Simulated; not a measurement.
# Cl2F2H4HfSi: the cost of one run

Method: RKS PBE-D4/def2-SVP.

### Step 1. Starting point

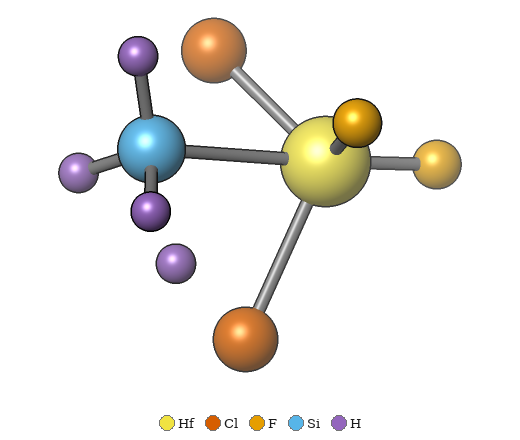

Start, viewed from a chosen angle; hafnium yellow, chlorine orange, fluorine amber, silicon blue, hydrogen purple.

Coordinates:

```xyz
10

Hf    0.0000    0.0000    0.0000
Cl    0.0000    0.0000    2.8700
F     1.8671    0.0000   -0.6593
Cl   -1.1869    2.0563   -0.8392
F    -0.9326   -1.6157   -0.6593
Si    1.0909    2.5369    0.9176
H     2.2344    2.2885    1.7907
H     1.5203    3.3273   -0.2324
H     0.0662    3.2697    1.6555
H     0.6295    1.4640    2.2944
```

### Step 2. Pulling towards end A

Springs on the bonds that form and break draw the guess towards this end; the thresholds are loose.

Contents of input.yaml:

```yaml
crystal:
  periodic: [false, false, false]
  atoms:
    - { symbol: Hf, position_ang: [0.0, 0.0, 0.0] }
    - { symbol: Cl, position_ang: [0.0, 0.0, 2.87] }
    - { symbol: F, position_ang: [1.8671, 0.0, -0.6593] }
    - { symbol: Cl, position_ang: [-1.1869, 2.0563, -0.8392] }
    - { symbol: F, position_ang: [-0.9326, -1.6157, -0.6593] }
    - { symbol: Si, position_ang: [1.0909, 2.5369, 0.9176] }
    - { symbol: H, position_ang: [2.2344, 2.2885, 1.7907] }
    - { symbol: H, position_ang: [1.5203, 3.3273, -0.2324] }
    - { symbol: H, position_ang: [0.0662, 3.2697, 1.6555] }
    - { symbol: H, position_ang: [0.6295, 1.464, 2.2944] }
basis:
  gaussian: { orbitals: def2-SVP }
hamiltonian:
  xc: pbe
  dispersion: d4
relax:
  f_tol: 0.15
  max_steps: 25
  restrain:
    - { distance: [0, 5], at: 3.81, k: 30.0 }
    - { distance: [9, 1], at: 2.57, k: 30.0 }
    - { distance: [0, 1], at: 2.52, k: 30.0 }
    - { distance: [9, 5], at: 1.46, k: 30.0 }
output:
  orbitals: {}
```

Run with:

```
$ dft run input.yaml --threads 4 --pin off --max-ram 5120MiB --backend cpu --events-out ev --progress --plain --runs-dir out
```

Q: Estimate wall time and peak memory on 4 threads of Intel Xeon Platinum 8259CL at 2.50GHz (Skylake/Cascade Lake), shared host.

About 24 s, with a peak of 0.24 GiB.
